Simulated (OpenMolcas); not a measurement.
**CH3Cl3Sn (methyltin trichloride): FNO-MP2/def2-SVPD (RICD fitting, core potential, virtual fraction 0.6)**

What is the energy change on altering one bond length of CH3Cl3Sn (methyltin trichloride) at FNO-MP2/def2-SVPD (RICD fitting, core potential, virtual fraction 0.6)? 

The results are computed with OpenMolcas 26.06.

### Step 1. The molecule

The species is CH3Cl3Sn (8 atoms), meant as a singlet with charge 0. SMILES: `[CH3][Sn]([Cl])([Cl])[Cl]`. Geometry: a GFN2-xTB relaxation, a rough one for these elements and not checked as a minimum.

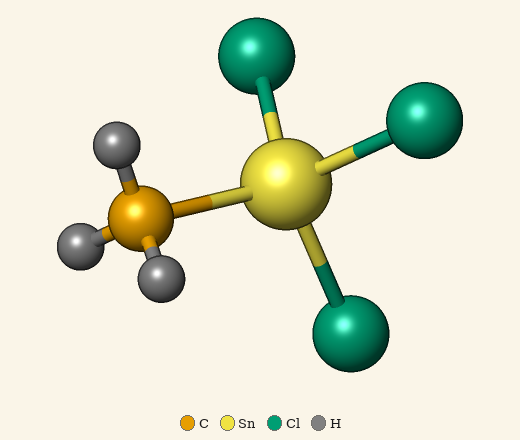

The structure, seen from a chosen angle (carbon amber, tin yellow, chlorine teal, hydrogen grey).

### Step 2. A single-point energy at FNO-MP2/def2-SVPD (RICD fitting, core potential, virtual fraction 0.6)

Contents of job.input:

```
&gateway
  baslib=$CurrDir
  coord
  8
  angstrom
  C       -0.927320      -0.282410       0.895650
  Sn       0.631880       0.191100      -0.609250
  Cl       2.527290      -1.136720      -0.374740
  Cl      -0.119110      -0.114450      -2.790060
  Cl       1.354450       2.398940      -0.471490
  H       -1.211660      -1.317430       0.754370
  H       -0.492730      -0.122760       1.874280
  H       -1.762800       0.383740       0.721240
  basis=def2-SVPD
  group=NoSym
  ricd

&seward

&scf
  prorbitals=0

&mbpt2
  fnomp2=0.6
  domp2
  frozen=20
```

The basis set def2-SVPD is read from a file made from the Basis Set Exchange's data (not shown).

The run is started by

```
$ export MOLCAS_MEM=1860
$ pymolcas job.input > job.log
```

Output:

```text
--- Start Module: gateway ---
[...]
--- Stop Module: gateway /rc=_RC_ALL_IS_WELL_ ---
[...]
      Basis functions          157
[...]
--- Start Module: scf ---
[...]
       Convergence after  11 Iterations
[...]
::    Total SCF energy                              -1631.1666759034
[...]
      Total spin, S                                     0.0000000000
[...]
      Total electronic charge=   82.000000
      Total            charge=   -0.000000
[...]
      Dipole Moment (debye):
      Origin of the operator (angstrom)=    0.8035    0.2443   -0.7759
                   X= -2.6044E+00               Y= -8.0912E-01               Z=  2.5287E+00           Total=  3.7192E+00
      Quadrupole Moment (debye*angstrom):
[...]
--- Stop Module: scf /rc=_RC_ALL_IS_WELL_ ---
[...]
--- Start Module: mbpt2 ---
[...]
WARNING!
Default frozen orbitals as non valence orbitals is overwritten by user input.
Default values:  16
[...]
       Reference weight ( Cref**2 )         =        0.78874
::    Total MBPT2 energy                            -1631.8470525203
[...]
--- Stop Module: mbpt2 /rc=_RC_ALL_IS_WELL_ ---
[...]
```

Run time: 12 s. Hardware: 1 thread of Intel Xeon Platinum 8488C (Sapphire Rapids), shared host; peak memory 0.12 GiB.

### Step 3. The distorted shape at the same level

Contents of job.inp:

```
&gateway
  baslib = $CurrDir
  coord
  8
  angstrom
  C       -1.649888      -2.490244       0.757890
  Sn      -0.090688      -2.016734      -0.747010
  Cl       1.804722      -3.344554      -0.512500
  Cl      -0.841678      -2.322284      -2.927820
  Cl       1.354450       2.398940      -0.471490
  H       -1.934228      -3.525264       0.616610
  H       -1.215298      -2.330594       1.736520
  H       -2.485368      -1.824094       0.583480
  basis = def2-SVPD
  group = NoSym
  ricd

&seward

&scf
  prorbitals = 0

&mbpt2
  fnomp2 = 0.6
  domp2
  frozen = 20
```

The basis set def2-SVPD is read from a file made from the Basis Set Exchange's data (not shown).

The run is started by

```
$ export MOLCAS_MEM=1860
$ pymolcas job.inp > job.log
```

Output:

```text
--- Start Module: gateway ---
[...]
--- Stop Module: gateway /rc=_RC_ALL_IS_WELL_ ---
[...]
      Basis functions          157
[...]
--- Start Module: scf ---
[...]
       Convergence after  15 Iterations
[...]
::    Total SCF energy                              -1630.9905780588
[...]
      Total spin, S                                     0.0000000000
[...]
      Total electronic charge=   82.000000
      Total            charge=   -0.000000
[...]
      Dipole Moment (debye):
      Origin of the operator (angstrom)=    0.1863   -1.6416   -0.8936
                   X= -6.9615E+00               Y= -1.3714E+01               Z=  1.8629E+00           Total=  1.5492E+01
      Quadrupole Moment (debye*angstrom):
[...]
--- Stop Module: scf /rc=_RC_ALL_IS_WELL_ ---
[...]
--- Start Module: mbpt2 ---
[...]
WARNING!
Default frozen orbitals as non valence orbitals is overwritten by user input.
Default values:  16
[...]
       Reference weight ( Cref**2 )         =        0.76337
::    Total MBPT2 energy                            -1631.6807858459
[...]
--- Stop Module: mbpt2 /rc=_RC_ALL_IS_WELL_ ---
[...]
```

Wall time 14 s (1 thread of Intel Xeon Platinum 8488C (Sapphire Rapids), shared host); peak memory 0.12 GiB.

### Step 4. Outcome

At FNO-MP2/def2-SVPD (RICD fitting, core potential, virtual fraction 0.6), 20 core orbitals frozen:

| quantity | value |
| --- | --- |
| first shape: total energy | -1631.84705 Eh |
| first shape: dipole moment (mean-field density) | 3.72 D |
| first shape: HOMO energy (Hartree–Fock orbitals) | -11.93 eV |
| first shape: LUMO energy (Hartree–Fock orbitals) | 0.91 eV |
| first shape: HOMO–LUMO gap (Hartree–Fock orbitals) | 12.84 eV |
| first shape: correlation energy (20 core orbitals frozen) | -680.4 mEh |
| distorted shape: total energy | -1631.68079 Eh |
| distorted shape: dipole moment (mean-field density) | 15.49 D |
| distorted shape: HOMO energy (Hartree–Fock orbitals) | -8.27 eV |
| distorted shape: LUMO energy (Hartree–Fock orbitals) | -3.71 eV |
| distorted shape: HOMO–LUMO gap (Hartree–Fock orbitals) | 4.56 eV |
| distorted shape: correlation energy (20 core orbitals frozen) | -690.2 mEh |
| energy change with the Sn2–Cl5 bond stretched from 2.327 to 4.654 Å | 4.524 eV |

**Reading.** One bond (distorted shape) is far stretched, which a spin-restricted single reference describes badly; perturbation theory on it can break down and give far too much correlation. With the Sn2–Cl5 bond stretched from 2.327 to 4.654 Å the energy rises by 4.52 eV (437 kJ/mol). The first shape isn't relaxed at this level, so the change isn't measured from a minimum. A restricted reference can't describe the breaking bond well at this length.
